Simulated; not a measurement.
# λ, α²F and ρ(T) of BaNiGe in the AlB2 type

Question: is the lattice of BaNiGe in the AlB2 type stable, and if so, what are its coupling constant and resistivity?

Main program and level: unnamed code; DFT PBE, scalar-relativistic, plane waves, PAW; PAW set soft_1.

The structure was built from a prototype and need not be the compound's stable phase.

## (1) The structure

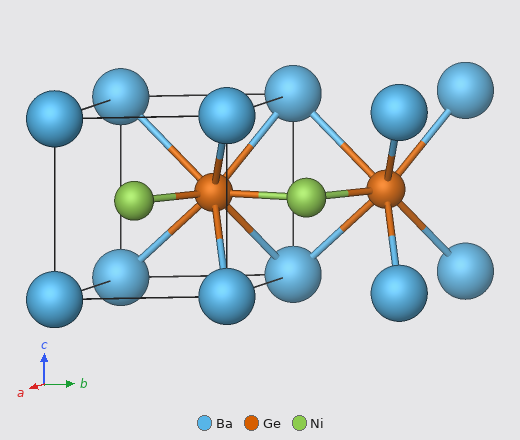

Start, viewed slightly off an axis; barium blue, germanium orange, nickel green. 1×2×1 cells are drawn. Bonds to atoms that aren't drawn are left out. Some periodic images of atoms are drawn too.

As a file:

```cif
data_structure
_symmetry_space_group_name_H-M 'P-6m2'
_symmetry_Int_Tables_number 187
_cell_length_a 4.7386
_cell_length_b 4.7386
_cell_length_c 4.9756
_cell_angle_alpha 90.000
_cell_angle_beta 90.000
_cell_angle_gamma 120.000
_cell_volume 96.76
loop_
_atom_site_label
_atom_site_type_symbol
_atom_site_symmetry_multiplicity
_atom_site_Wyckoff_symbol
_atom_site_fract_x
_atom_site_fract_y
_atom_site_fract_z
_atom_site_occupancy
Ba1 Ba 1 a 0.00000 0.00000 0.00000 1
Ge1 Ge 1 d 0.33333 0.66667 0.50000 1
Ni1 Ni 1 f 0.66667 0.33333 0.50000 1
```

## (2) Relaxation

Lattice constant and positions set the bands and the force constants, so the cell is relaxed first.

File input.yaml:

```yaml
crystal:
  lattice:
    - [4.73864, 0.0, 0.0]
    - [-2.36932, 4.10378, 0.0]
    - [0.0, 0.0, 4.97557]
  atoms:
    - { symbol: Ba, position: [0.0, 0.0, 0.0] }
    - { symbol: Ge, position: [0.33333333, 0.66666667, 0.5] }
    - { symbol: Ni, position: [0.66666667, 0.33333333, 0.5] }
kpoints:
  mp_grid: { grid: [9, 9, 6] }
hamiltonian:
  xc: pbe
  pseudopotentials: { kind: paw, paw: { folder: soft_1 } }
scf:
  occupations: { method: gaussian, width: 0.1 }
output:
  forces: true
  stress: true
  eigenvalues: true
relax:
  adjacent_minimum: "off"
  f_tol: 0.005
  max_steps: 80
  cell: { stress_tol: 0.05 }
```

Started as:

```
$ dft run input.yaml --threads 4 --pin off --max-ram 12288MiB --backend cpu --events-out ev --progress --plain --runs-dir out
```

Numbers of over 12 decimals in the logs are rounded to 6 here.

Log:

```text
Engine: dft, aarch64-unknown-linux-gnu
Pseudopotentials: kind: paw
Pseudopotential: Ba, paw, valence charge 10, recommended cutoff 420 eV (normal), soft_1/Ba.paw
Pseudopotential: Ge, paw, valence charge 14, recommended cutoff 420 eV (normal), soft_1/Ge.paw
Pseudopotential: Ni, paw, valence charge 18, recommended cutoff 420 eV (normal), soft_1/Ni.paw
Functional definition: PBE
  parameter kappa = 0.804
  parameter beta = 0.066725
  exchange = pbe_x(kappa = kappa, mu = beta*pi^2/3)
  correlation = pbe_c(beta = beta)
Crystal: 3 atoms, lattice volume = 96.757 Å³
Basis set: ecut = 420 eV, 1895 PW (Γ), exchange–correlation on 64×64×72 points (8 copies of the dense FFT grid, shifted against one another)
Bands: 26, of which v1, the nominal top of the filled ones, is band 21 counted from 1 (20 counted from 0)
Symmetry: 12 space group operations
Space group: P-6m2 (ITA 187), of the structure as read, at distance tolerance 4.6e-5 Å
k-points: 48 of 486 (time reversal used)
Non-local potential: Ba, projectors of the file, l = 0: 3, l = 1: 2, l = 2: 2, l = 3: 2
Non-local potential: Ge, projectors of the file, l = 0: 2, l = 1: 2, l = 2: 3, l = 3: 1
Non-local potential: Ni, projectors of the file, l = 0: 3, l = 1: 2, l = 2: 3, l = 3: 1
PAW form: soft (Blöchl's): semilocal exchange-correlation on the pseudo side does not see the compensation charge
PAW one-centre angular grid: Ba, 194 points (default); XC on 64 Gauss nodes
PAW one-centre angular grid: Ge, 590 points (default); XC on 64 Gauss nodes
PAW one-centre angular grid: Ni, 590 points (default); XC on 64 Gauss nodes
Initial density: superposition of atomic densities (chi_scale 0.1, normalization cell, long waves kept (reshape's long-wave potential 0.00 eV rms))
Initial wavefunctions: pseudopotential atomic-orbital guess
Functional: x = pbe(κ = 0.804, μ = 0.219515), c = pbe(β = 0.066725)
SCF iter   1: F=—  HF=-16085.475269 eV  |F-HF|=—  |Δ(HF+E_count)|=         —  Δρ=5.91e-2  dr2=4.19e0  ethr=3.10e-3  ⟨swp⟩=8.9  Hψ=6687  notcnv=0
preconditioner: auto → Kerker (q_TF=auto, 2.374 Å⁻¹)  [metal: Δε(μ)=0.023 eV  Ē_g=12.426 eV  σ=0.100 eV  W_gap=0.13  n_scr=20 (ndim 8)  ℏωp=21.4 eV  f_vac=0.000  D(μ)=2.60/eV (n_scr^D=20)]
SCF iter   2: F=—  HF=-16084.958849 eV  |F-HF|=—  |Δ(HF+E_count)|=   5.16e-1  Δρ=2.22e-2  dr2=9.17e-1  ethr=3.10e-3  ⟨swp⟩=2.9  Hψ=2717  notcnv=0  defer=21
SCF iter   3: F=—  HF=-16084.746746 eV  |F-HF|=—  |Δ(HF+E_count)|=   2.12e-1  Δρ=8.33e-3  dr2=1.15e-1  ethr=2.18e-3  ⟨swp⟩=3.0  Hψ=1908  notcnv=0  defer=21
SCF iter   4: F=—  HF=-16084.721806 eV  |F-HF|=—  |Δ(HF+E_count)|=   2.49e-2  Δρ=4.38e-3  dr2=2.75e-2  ethr=2.74e-4  ⟨swp⟩=2.8  Hψ=2680  notcnv=0  defer=20
SCF iter   5: F=—  HF=-16084.720564 eV  |F-HF|=—  |Δ(HF+E_count)|=   1.24e-3  Δρ=1.66e-3  dr2=4.05e-3  ethr=6.54e-5  ⟨swp⟩=2.0  Hψ=1692  notcnv=0  defer=20
SCF iter   6: F=—  HF=-16084.720245 eV  |F-HF|=—  |Δ(HF+E_count)|=   3.20e-4  Δρ=1.84e-3  dr2=3.41e-3  ethr=9.64e-6  ⟨swp⟩=2.0  Hψ=1991  notcnv=0  defer=20
SCF iter   7: F=—  HF=-16084.720257 eV  |F-HF|=—  |Δ(HF+E_count)|=   1.20e-5  Δρ=1.06e-3  dr2=1.15e-3  ethr=8.13e-6  ⟨swp⟩=1.2  Hψ=1239  notcnv=0  defer=20
SCF iter   8: F=—  HF=-16084.720230 eV  |F-HF|=—  |Δ(HF+E_count)|=   2.63e-5  Δρ=5.31e-4  dr2=3.75e-4  ethr=2.73e-6  ⟨swp⟩=1.0  Hψ=1228  notcnv=0  defer=20
SCF iter   9: F=—  HF=-16084.720206 eV  |F-HF|=—  |Δ(HF+E_count)|=   2.40e-5  Δρ=1.42e-4  dr2=2.89e-5  ethr=8.93e-7  ⟨swp⟩=1.1  Hψ=1232  notcnv=0  defer=20
SCF iter  10: F=—  HF=-16084.720223 eV  |F-HF|=—  |Δ(HF+E_count)|=   1.72e-5  Δρ=3.36e-5  dr2=1.63e-6  ethr=6.88e-8  ⟨swp⟩=2.0  Hψ=1489  notcnv=0  defer=20
SCF iter  11: F=-16084.720223 eV  HF=-16084.720223 eV  |F-HF|=1.30e-8  |Δ(HF+E_count)|=   2.49e-8  Δρ=7.04e-6  dr2=7.07e-8  ethr=2.38e-10  ⟨swp⟩=6.6  Hψ=6382  notcnv=0
SCF 1 converged in 11 iterations: F = -16084.720223 eV  dr2 = 7.07e-8
  greatest PAW one-centre occupation: 1.001 electrons in one spin orbital (limit 2), on the Ni atom at site 2 (counted from 0), in its partial waves of l = 1
relax step   1: F+E_penalty+E_count = -16084.72022339 eV  Δ(F+E_penalty+E_count) = +0.000e0 eV  max|allowed force component| = 4.472e-17 eV/Å  Δτ_max = 0.0000 Å  P = -7.867 GPa  Ω = 96.757 Å³  (11 SCF iters, dr2 threshold 1.00e-7 eV, accepted)
Crystal: 3 atoms, lattice volume = 85.650 Å³
Basis set: ecut = 420 eV, 1667 PW (Γ), exchange–correlation on 64×64×72 points (8 copies of the dense FFT grid, shifted against one another)
Initial density: handed on by an earlier stage of this run
Initial wavefunctions: those handed on with the density
iter 1 solved again at ethr=3.89e-4 eV; its pass at ethr=3.10e-3 eV (dr2=1.63e-1 eV) is discarded
SCF iter   1: F=—  HF=-16085.260927 eV  |F-HF|=—  |Δ(HF+E_count)|=         —  Δρ=1.56e-2  dr2=1.64e-1  ethr=3.89e-4  ⟨swp⟩=1.0  Hψ=8322  notcnv=0
preconditioner: auto → Kerker (q_TF=auto, 2.423 Å⁻¹)  [metal: Δε(μ)=0.026 eV  Ē_g=7.685 eV  σ=0.100 eV  W_gap=0.15  n_scr=20 (ndim 8)  ℏωp=18.8 eV  f_vac=0.000  D(μ)=4.00/eV (n_scr^D=28)]
SCF iter   2: F=—  HF=-16085.249139 eV  |F-HF|=—  |Δ(HF+E_count)|=   1.18e-2  Δρ=5.13e-3  dr2=2.24e-2  ethr=3.89e-4  ⟨swp⟩=1.9  Hψ=1358  notcnv=0
SCF iter   3: F=—  HF=-16085.247254 eV  |F-HF|=—  |Δ(HF+E_count)|=   1.89e-3  Δρ=1.05e-3  dr2=1.64e-3  ethr=5.33e-5  ⟨swp⟩=1.1  Hψ=1253  notcnv=0
SCF iter   4: F=—  HF=-16085.247253 eV  |F-HF|=—  |Δ(HF+E_count)|=   8.29e-7  Δρ=5.65e-4  dr2=3.06e-4  ethr=3.90e-6  ⟨swp⟩=2.0  Hψ=2003  notcnv=0
SCF iter   5: F=—  HF=-16085.247266 eV  |F-HF|=—  |Δ(HF+E_count)|=   1.30e-5  Δρ=3.70e-4  dr2=1.29e-4  ethr=7.29e-7  ⟨swp⟩=2.3  Hψ=1933  notcnv=0
SCF iter   6: F=—  HF=-16085.247253 eV  |F-HF|=—  |Δ(HF+E_count)|=   1.30e-5  Δρ=8.91e-5  dr2=9.00e-6  ethr=3.06e-7  ⟨swp⟩=2.7  Hψ=2074  notcnv=0
SCF iter   7: F=—  HF=-16085.247256 eV  |F-HF|=—  |Δ(HF+E_count)|=   3.63e-6  Δρ=3.54e-5  dr2=2.11e-6  ethr=2.14e-8  ⟨swp⟩=2.0  Hψ=1911  notcnv=0
SCF iter   8: F=—  HF=-16085.247256 eV  |F-HF|=—  |Δ(HF+E_count)|=   3.33e-7  Δρ=1.34e-5  dr2=3.00e-7  ethr=5.03e-9  ⟨swp⟩=2.0  Hψ=1957  notcnv=0
SCF iter   9: F=-16085.247256 eV  HF=-16085.247256 eV  |F-HF|=8.10e-9  |Δ(HF+E_count)|=   2.78e-8  Δρ=4.90e-6  dr2=1.66e-8  ethr=7.14e-10  ⟨swp⟩=5.2  Hψ=4975  notcnv=0
SCF 2 converged in 9 iterations: F = -16085.247256 eV  dr2 = 1.66e-8
relax step   2: F+E_penalty+E_count = -16085.24725598 eV  Δ(F+E_penalty+E_count) = -5.270e-1 eV  max|allowed force component| = 4.472e-17 eV/Å  Δτ_max = 0.0000 Å  P = -5.527 GPa  Ω = 85.650 Å³  energy of the carried Pulay correction = +1.429e-3 eV  (9 SCF iters, dr2 threshold 3.00e-7 eV, accepted)
[...]
preconditioner: auto → Kerker (q_TF=auto, 2.470 Å⁻¹)  [metal: Δε(μ)=0.010 eV  Ē_g=13.723 eV  σ=0.100 eV  W_gap=0.06  n_scr=20 (ndim 8)  ℏωp=24.1 eV  f_vac=0.000  D(μ)=3.95/eV (n_scr^D=28)]
SCF iter   2: F=—  HF=-16085.518264 eV  |F-HF|=—  |Δ(HF+E_count)|=   1.27e-2  Δρ=5.44e-3  dr2=2.22e-2  ethr=4.00e-4  ⟨swp⟩=2.0  Hψ=1434  notcnv=0
SCF iter   3: F=—  HF=-16085.516482 eV  |F-HF|=—  |Δ(HF+E_count)|=   1.78e-3  Δρ=1.08e-3  dr2=1.37e-3  ethr=5.29e-5  ⟨swp⟩=1.3  Hψ=1471  notcnv=0
SCF iter   4: F=—  HF=-16085.516562 eV  |F-HF|=—  |Δ(HF+E_count)|=   8.01e-5  Δρ=6.21e-4  dr2=2.89e-4  ethr=3.27e-6  ⟨swp⟩=2.0  Hψ=2206  notcnv=0
SCF iter   5: F=—  HF=-16085.516577 eV  |F-HF|=—  |Δ(HF+E_count)|=   1.58e-5  Δρ=3.41e-4  dr2=9.63e-5  ethr=6.89e-7  ⟨swp⟩=2.0  Hψ=1691  notcnv=0
SCF iter   6: F=—  HF=-16085.516571 eV  |F-HF|=—  |Δ(HF+E_count)|=   6.31e-6  Δρ=9.62e-5  dr2=8.15e-6  ethr=2.29e-7  ⟨swp⟩=2.2  Hψ=1951  notcnv=0
SCF iter   7: F=—  HF=-16085.516575 eV  |F-HF|=—  |Δ(HF+E_count)|=   3.54e-6  Δρ=3.90e-5  dr2=1.33e-6  ethr=1.94e-8  ⟨swp⟩=2.6  Hψ=2019  notcnv=0
SCF iter   8: F=-16085.516575 eV  HF=-16085.516575 eV  |F-HF|=1.23e-7  |Δ(HF+E_count)|=   3.10e-8  Δρ=1.73e-5  dr2=2.45e-7  ethr=7.14e-10  ⟨swp⟩=7.6  Hψ=7197  notcnv=0
SCF 3 converged in 8 iterations: F = -16085.516575 eV  dr2 = 2.45e-7
relax step   3: F+E_penalty+E_count = -16085.51657451 eV  Δ(F+E_penalty+E_count) = -2.693e-1 eV  max|allowed force component| = 4.318e-17 eV/Å  Δτ_max = 0.0000 Å  P = -1.094 GPa  Ω = 76.265 Å³  energy of the carried Pulay correction = +2.786e-3 eV  (8 SCF iters, dr2 threshold 3.00e-7 eV, accepted)
[...]
relax step   4: F+E_penalty+E_count = -16085.54575060 eV  Δ(F+E_penalty+E_count) = -2.918e-2 eV  max|allowed force component| = 6.399e-17 eV/Å  Δτ_max = 0.0000 Å  P = +1.212 GPa  Ω = 73.555 Å³  energy of the carried Pulay correction = +3.226e-3 eV  (8 SCF iters, dr2 threshold 3.00e-7 eV, accepted)
[...]
relax step   5: F+E_penalty+E_count = -16085.55162830 eV  Δ(F+E_penalty+E_count) = -5.878e-3 eV  max|allowed force component| = 9.175e-17 eV/Å  Δτ_max = 0.0000 Å  P = -0.032 GPa  Ω = 75.092 Å³  energy of the carried Pulay correction = +2.986e-3 eV  (8 SCF iters, dr2 threshold 3.00e-7 eV, accepted)
[...]
relax step   6: F+E_penalty+E_count = -16085.55178664 eV  Δ(F+E_penalty+E_count) = -1.583e-4 eV  max|allowed force component| = 9.560e-17 eV/Å  Δτ_max = 0.0000 Å  P = -0.003 GPa  Ω = 75.088 Å³  energy of the carried Pulay correction = +2.988e-3 eV  (6 SCF iters, dr2 threshold 4.55e-8 eV, accepted)
Basis set: ecut = 420 eV, 1451 PW (Γ), exchange–correlation on 60×60×72 points (8 copies of the dense FFT grid, shifted against one another)
Initial wavefunctions: pseudopotential atomic-orbital guess (no wavefunctions were taken with the density)
iter 1 solved again at ethr=3.23e-6 eV; its pass at ethr=3.10e-3 eV (dr2=1.36e-3 eV) is discarded
SCF iter   1: F=—  HF=-16085.548557 eV  |F-HF|=—  |Δ(HF+E_count)|=         —  Δρ=3.47e-4  dr2=2.82e-5  ethr=3.23e-6  ⟨swp⟩=2.0  Hψ=8753  notcnv=0
preconditioner: auto → Kerker (q_TF=auto, 2.476 Å⁻¹)  [metal: Δε(μ)=0.035 eV  Ē_g=13.853 eV  σ=0.100 eV  W_gap=0.19  n_scr=20 (ndim 8)  ℏωp=24.2 eV  f_vac=0.000  D(μ)=3.46/eV (n_scr^D=22)]
SCF iter   2: F=—  HF=-16085.548588 eV  |F-HF|=—  |Δ(HF+E_count)|=   3.12e-5  Δρ=3.20e-4  dr2=3.89e-5  ethr=6.71e-8  ⟨swp⟩=2.0  Hψ=2251  notcnv=0
SCF iter   3: F=—  HF=-16085.548585 eV  |F-HF|=—  |Δ(HF+E_count)|=   2.86e-6  Δρ=8.72e-5  dr2=2.96e-6  ethr=6.71e-8  ⟨swp⟩=2.9  Hψ=2255  notcnv=0
SCF iter   4: F=—  HF=-16085.548589 eV  |F-HF|=—  |Δ(HF+E_count)|=   4.36e-6  Δρ=2.04e-5  dr2=1.79e-7  ethr=7.04e-9  ⟨swp⟩=2.0  Hψ=2010  notcnv=0
SCF iter   5: F=—  HF=-16085.548590 eV  |F-HF|=—  |Δ(HF+E_count)|=   1.34e-7  Δρ=1.03e-5  dr2=6.54e-8  ethr=4.26e-10  ⟨swp⟩=2.0  Hψ=2251  notcnv=0
SCF iter   6: F=—  HF=-16085.548590 eV  |F-HF|=—  |Δ(HF+E_count)|=   1.45e-8  Δρ=5.10e-6  dr2=1.96e-8  ethr=1.56e-10  ⟨swp⟩=2.1  Hψ=2045  notcnv=0
SCF iter   7: F=—  HF=-16085.548590 eV  |F-HF|=—  |Δ(HF+E_count)|=   1.30e-9  Δρ=3.46e-7  dr2=1.53e-10  ethr=4.66e-11  ⟨swp⟩=1.9  Hψ=1436  notcnv=0
SCF iter   8: F=—  HF=-16085.548590 eV  |F-HF|=—  |Δ(HF+E_count)|=  3.82e-11  Δρ=1.33e-7  dr2=3.60e-11  ethr=1.00e-12  ⟨swp⟩=6.0  Hψ=5682  notcnv=0
SCF iter   9: F=-16085.548590 eV  HF=-16085.548590 eV  |F-HF|=1.82e-12  |Δ(HF+E_count)|=  1.82e-12  Δρ=5.33e-8  dr2=3.98e-12  ethr=1.00e-12  ⟨swp⟩=5.0  Hψ=5075  notcnv=0
SCF 7 converged in 9 iterations: F = -16085.548590 eV  dr2 = 3.98e-12
relax step   7: F+E_penalty+E_count = -16085.54858953 eV  Δ(F+E_penalty+E_count) = +3.197e-3 eV  max|allowed force component| = 4.626e-17 eV/Å  Δτ_max = 0.0000 Å  P = -0.009 GPa  Ω = 75.088 Å³  stress off target by 1.24e-2 GPa  SCF on the basis re-selected at this cell (its energy is not comparable with the rows above)  (9 SCF iters)
basis re-selected at this cell: Δ(F+E_penalty+E_count) = +3.197e-3 eV, ΔP = -0.006 GPa vs the last step (what re-selecting the basis moved, of the pressure what is left beyond the Pulay correction that the steps carried, after the strain that the cell walked since its last selection, with what the two solves' SCF thresholds leave and, on support functions, any second-order correction that the steps lacked; it is no measure of the basis error at this ecutwfc). The dense FFT grid was sized anew with the basis: this SCF ran on 30×30×36 points, the steps before it on 32×32×36, so part of this shift can come from that change (see relax.cell in the input reference). [rest of the remark cut]
SCF converged after 9 iterations
Free energy (F): -16085.548590 eV
Harris-Foulkes:  -16085.548590 eV  (|F-HF|=1.82e-12)
Internal energy: -16085.531277 eV  (E = F + TS)
E sigma→0 (E₀):  -16085.539933 eV
Entropy (-TS):   -0.017312 eV (-5.771 meV/atom)
Fermi energy:    10.024678 eV
--- Per-component energies (eV) ---
  E_band       = -572.521458
  E_kinetic    = 592.921234
  E_local      = -7312.802719  (includes V_loc(G=0)·N_el)
  E_nonlocal   = 194.356152
  E_hartree    = 3613.980049
  E_xc         = -381.879880
  E_vxc        = -337.719389  (∫ρ·V_xc dr)
  E_paw        = -8867.919467  (= ΣΔE_a)
  E_vpaw       = -937.237840  (= ΣTr[D̂ρ^β])
  E_aug_tail   = 0.000914  (compensation charges beyond the density's cutoff)
  E_ewald      = -3924.187561
  E_smearing   = -0.017312  (= −TS)
  E_closure    = -0.000000  (closes the sum)
  Σ components = -16085.548590   (vs F -16085.548590, Δ=0.00e0)
--- Forces (eV/Å), atoms counted from 1 ---
  atom   1  Ba     0.00000000     0.00000000     0.00000000
  atom   2  Ge     0.00000000    -0.00000000     0.00000000
  atom   3  Ni    -0.00000000    -0.00000000     0.00000000
  max |Σ_I F_I| component: 8.33e-17 eV/Å
--- Stress (GPa, compression-positive) ---
       -0.012439       0.000000       0.000000
        0.000000      -0.012439       0.000000
        0.000000       0.000000      -0.002838
  P = ⅓ Tr σ = -0.0092 GPa (-0.092 kbar)
--- Band table (eV; the first three rows and the last of 48) ---
  k-point 0: bands = [... 17 lower, 8.7178, 8.7178, 9.6946, 10.8468, 11.4334, 11.4334, 12.8733, 14.8128, ... 1 higher]
  k-point 1: bands = [... 17 lower, 8.7106, 8.7106, 9.1790, 11.4054, 11.5783, 11.5783, 13.1157, 14.0354, ... 1 higher]
  k-point 2: bands = [... 17 lower, 8.6912, 8.6912, 8.8812, 11.9959, 11.9959, 12.1887, 13.4076, 13.4076, ... 1 higher]
  k-point 47: bands = [... 17 lower, 8.5816, 8.7414, 8.7768, 8.8992, 10.1765, 11.2626, 14.7816, 14.9166, ... 1 higher]
--- Relaxed structure (6 steps of the walk, 6 accepted, 1 SCFs on fresh bases) ---
  F+E_penalty+E_count = -16085.54858953 eV   max|allowed force component| = 4.626e-17 eV/Å   (the final SCF, on the basis selected at the relaxed cell)
  cell:  # Å, volume = 75.0881 Å³
    - [4.166154, 0, 0.0]
    - [-2.083077, 3.607996, 0.0]
    - [0.0, 0.0, 4.995394]
  atoms:
    - { symbol: Ba, position: [0, 0, 0.0] }
    - { symbol: Ge, position: [0.333333, 0.666667, 0.500000] }
    - { symbol: Ni, position: [0.666667, 0.333333, 0.500000] }
```

It took 30 s on 4 threads of Arm Neoverse V1, shared host; peak memory 0.49 GiB.

This run has no spin polarisation, although Ni can carry a moment.

Relaxation path:

```csv
step,energy less that of the first step (eV),largest force component (eV/Å),pressure (GPa),volume (Å³)
1,0.0000,0.0000,-7.87,96.76
2,-0.5270,0.0000,-5.53,85.65
3,-0.7964,0.0000,-1.09,76.27
4,-0.8255,0.0000,1.21,73.56
5,-0.8314,0.0000,-0.03,75.09
6,-0.8316,0.0000,0.00,75.09
7*,-0.8284,0.0000,-0.01,75.09
```

Relaxation steps marked * repeat the geometry before them on a plane-wave basis chosen anew for their cell, so energy and pressure can jump there.

The run keeps the 12 symmetry operations that it works with, so distortions that break them were not tested.

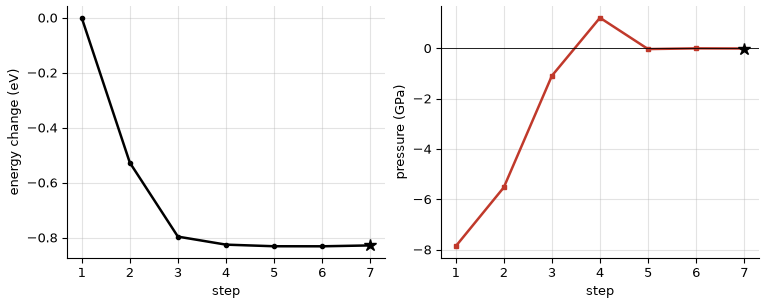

Energy and pressure along the relaxation. Stars mark steps on a basis chosen anew.

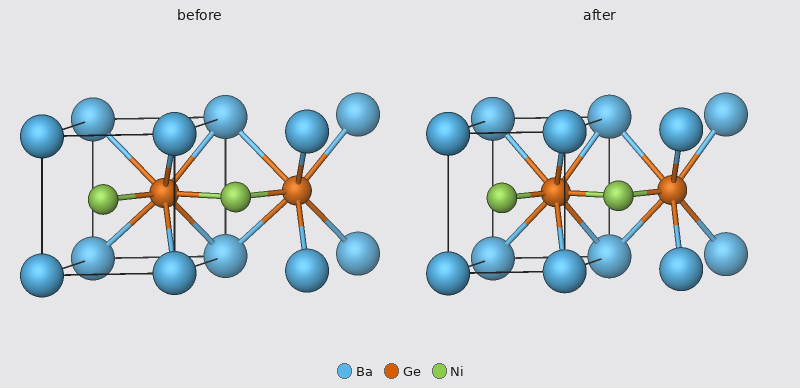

The structure before and after the relaxation, drawn at the same scale. Bonds to atoms that aren't drawn are left out.

```csv
cell as run,before,after,change
a (Å),4.739,4.166,-12.1 %
b (Å),4.739,4.166,-12.1 %
c (Å),4.976,4.995,+0.4 %
volume (Å³/atom),32.25,25.03,-22.4 %
```

Final coordinates:

```cif
data_structure
_symmetry_space_group_name_H-M 'P 1'
_symmetry_Int_Tables_number 1
_cell_length_a 4.1662
_cell_length_b 4.1662
_cell_length_c 4.9954
_cell_angle_alpha 90.000
_cell_angle_beta 90.000
_cell_angle_gamma 120.000
_cell_volume 75.09
loop_
_atom_site_label
_atom_site_type_symbol
_atom_site_fract_x
_atom_site_fract_y
_atom_site_fract_z
_atom_site_occupancy
Ba1 Ba 0.00000 0.00000 0.00000 1
Ge2 Ge 0.33333 0.66667 0.50000 1
Ni3 Ni 0.66667 0.33333 0.50000 1
```

This step gave:

| Quantity | Value |
| --- | --- |
| pressure | -0.009238 GPa |
| volume per atom | 25.03 Å³/atom |
| metallic on mesh | yes |
| gap on the k-mesh | 0 eV |

The largest force is now zero by symmetry and the largest stress component 0.012 GPa.

## (3) Relaxing cell and atoms

The relaxation is repeated from the new cell as a check.

input.yaml, the sections that differ from step 2:

```yaml
crystal:
  lattice:
    - [4.1661544118, 0.0, 0.0]
    - [-2.0830772059, 3.6079955567, 0.0]
    - [0.0, 0.0, 4.9953937464]
  atoms:
    - { symbol: Ba, position: [0.0, 0.0, 0.0] }
    - { symbol: Ge, position: [0.3333333333, 0.6666666667, 0.5] }
    - { symbol: Ni, position: [0.6666666667, 0.3333333333, 0.5] }
# kpoints, hamiltonian, scf, output, relax: as in step 2
```

Log:

```text
[the first part of the log is left out]
  E_vxc        = -337.719382  (∫ρ·V_xc dr)
  E_paw        = -8867.919544  (= ΣΔE_a)
  E_vpaw       = -937.237873  (= ΣTr[D̂ρ^β])
  E_aug_tail   = 0.000914  (compensation charges beyond the density's cutoff)
  E_ewald      = -3924.187561
  E_smearing   = -0.017312  (= −TS)
  E_closure    = 0.000000  (closes the sum)
  Σ components = -16085.548590   (vs F -16085.548590, Δ=0.00e0)
[...]
--- Stress (GPa, compression-positive) ---
       -0.012430       0.000000       0.000000
        0.000000      -0.012430       0.000000
        0.000000       0.000000      -0.002838
  P = ⅓ Tr σ = -0.0092 GPa (-0.092 kbar)
--- Band table (eV; the first three rows and the last of 48) ---
[...]
--- Relaxed structure (1 steps of the walk, 1 accepted, 1 SCFs on fresh bases) ---
[...]
cell:  # Å, volume = 75.0881 Å³
    - [4.166154, 0.0, 0.0]
    - [-2.083077, 3.607996, 0.0]
    - [0.0, 0.0, 4.9953937464]
  atoms:
    - { symbol: Ba, position: [0.0, 0.0, 0.0] }
    - { symbol: Ge, position: [0.333333, 0.666667, 0.5] }
    - { symbol: Ni, position: [0.666667, 0.333333, 0.5] }
```

Elapsed: 7.5 s, on 4 threads; peak memory 0.43 GiB; 27 s of CPU time.

Little changed from the start: no atom moved by 0.005 Å and no cell edge by 0.1 %.

Numbers from this step:

| Property | Result |
| --- | --- |
| pressure | -0.009232 GPa |

The largest force is now zero by symmetry and the largest stress component 0.012 GPa.

(Continued in part 2 of 3.)

[Logs are printed without paths, hosts, clocks, repeated set-up lines and the standing remarks that a program may print on its own settings, such as how far it seeks lower states.]

[Hosts, paths, dates, database ids (printed as entryN), source tags and the programs' standing remarks are cut or masked in the printed files.]
